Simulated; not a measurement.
# Anchor groups on (CH=CH)1 between Au (111), adatom

How much does the anchor group change the conductance?

**Method.** Plane waves with PAW datasets, PBE, no spin-orbit coupling. The bridge and the tips are relaxed, the rest of the electrodes held; T(E) comes from matching to semi-infinite leads, and G is the program's own average at 300 K. Faces are 3×3 cells of 47 to 74 metal atoms in all. The error column is the largest term of the program's estimate.

Results:

```
                    ends  G (G₀)  error term of G (%)
              amine ends   0.042                   50
         isocyanide ends    0.11                   34
            nitrile ends    0.13                  126
           thiolate ends    0.80                   23
direct metal-carbon ends    0.80                   29
```

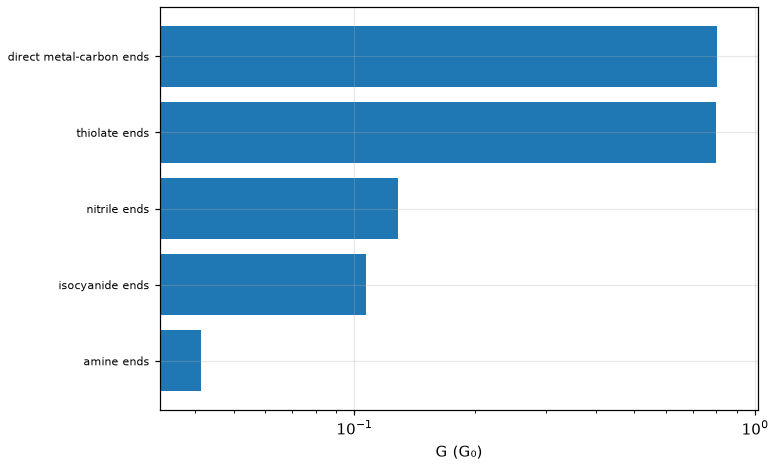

Conductance, on a logarithmic axis.

**Reading.** The conductance runs from 0.042 G₀ (amine ends) to 0.80 G₀ (direct metal-carbon ends), a factor of 19. Rows within a factor of 1.5 of the best: thiolate ends and direct metal-carbon ends; the error terms don't order them.

**Limits.** One built geometry a row, whose anchor torsions and contact lengths can move G severalfold; rows with an error term over 50 % are rough, and junctions over 400 %, saturated chains with a gauche kink, phenylene ethynylenes twisted by over 30°, acetylide ends, chain electrodes and runs without the program's own G are left out. Semilocal functionals put frontier levels too near the Fermi level, so values are too high as a rule, most of all where a resonance reaches the Fermi level. No row is spin-polarised. Runs on some systems are kept out of this data set and are not in the table, so it may lack members of the series.

Wall times in the study that this comes from, which may hold more runs than are used here (SCF, transmission and DOS, PBE, k-mesh 4×4×1, cutoff 420 eV), all on 1 × NVIDIA GB200 (shared by up to 2 runs) with 16 threads of Arm Neoverse V2, shared host:

| formula | atoms | wall time |
| --- | --- | --- |
| H3Au37CN | 84 | 8.3 min |
| HAu37C2N | 82 | 7.3 min |
| H2Au47C4N2 | 55 | 3.5 min |
| HAu37CS | 80 | 2.8 min |
| HAu37C | 78 | 2.9 min |

[Logs are printed without paths, hosts, clocks, repeated set-up lines and the standing remarks that a program may print on its own settings, such as how far it seeks lower states.]
